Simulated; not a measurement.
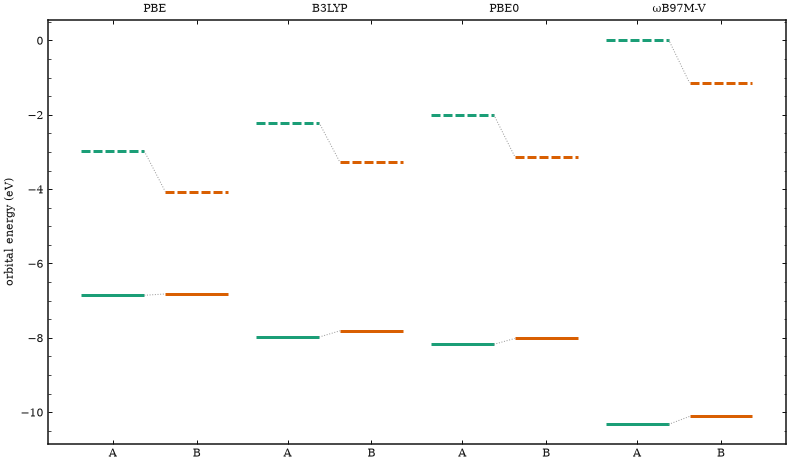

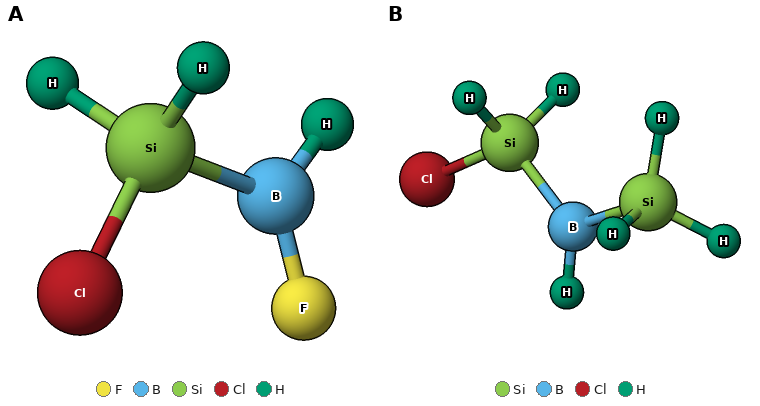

One change: A, BSiH₃ClF (SMILES FB[SiH2]Cl), becomes B, BSi₂H₆Cl (SMILES [SiH3]B[SiH2]Cl). F on B is replaced by SiH₃. HOMO (solid) and LUMO (dashed) computed in def2-TZVPP at PBE0-D4/def2-TZVP geometries, both minima by their frequencies, gas phase. Empty levels above zero depend strongly on the basis.

What does the change do to HOMO and LUMO?

Answer. PBE: the HOMO rises by 0.04 eV, the LUMO falls by 1.09 eV, and the separation goes from 3.88 to 2.75 eV. B3LYP: the HOMO rises by 0.17 eV, the LUMO falls by 1.07 eV, and the separation goes from 5.77 to 4.53 eV. PBE0: the HOMO rises by 0.16 eV, the LUMO falls by 1.13 eV, and the separation goes from 6.18 to 4.89 eV. ωB97M-V: the HOMO rises by 0.21 eV, the LUMO falls by 1.16 eV, and the separation goes from 10.35 to 8.98 eV.

Do the functionals agree on the effect?

Answer. They agree on the direction for both levels; the HOMO shift lies between 0.04 and 0.21 eV and the LUMO shift between −1.16 and −1.07 eV, while the separations themselves differ by up to 6.5 eV between functionals.

Caveats: one conformer of each flexible molecule.
